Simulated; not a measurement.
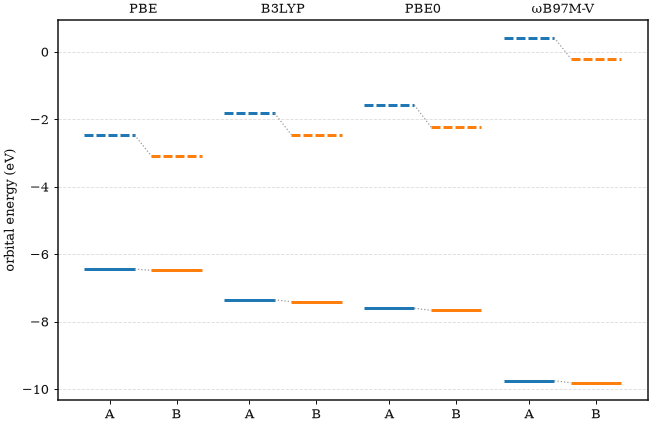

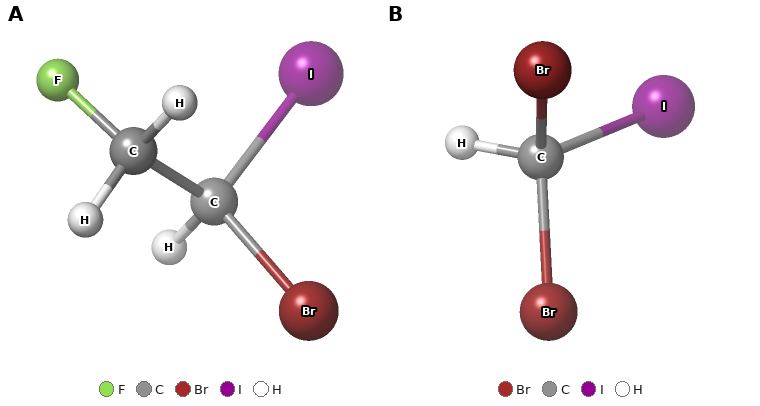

One change: A, C₂H₃BrFI (SMILES FC[C@H](Br)I), becomes B, CHBr₂I (SMILES BrC(Br)I). CH₂F (bound through C) on C is replaced by Br. HOMO (solid) and LUMO (dashed) computed in def2-TZVPP at PBE0-D4/def2-TZVP geometries, both minima by their frequencies, gas phase. Empty levels above zero depend strongly on the basis.

Question: What does the change do to HOMO and LUMO?

Answer: PBE: the HOMO falls by 0.03 eV, the LUMO falls by 0.63 eV, and the separation goes from 3.98 to 3.38 eV. B3LYP: the HOMO falls by 0.05 eV, the LUMO falls by 0.64 eV, and the separation goes from 5.53 to 4.95 eV. PBE0: the HOMO falls by 0.06 eV, the LUMO falls by 0.65 eV, and the separation goes from 6.02 to 5.43 eV. ωB97M-V: the HOMO falls by 0.06 eV, the LUMO falls by 0.63 eV, and the separation goes from 10.17 to 9.61 eV.

Question: Do the functionals agree on the effect?

Answer: They agree on the direction for both levels; the HOMO shift lies between −0.06 and −0.03 eV and the LUMO shift between −0.65 and −0.63 eV, while the separations themselves differ by up to 6.2 eV between functionals.

Caveats: core potentials past krypton; spin-orbit coupling is left out, and with I it can shift these values; one conformer of each flexible molecule.
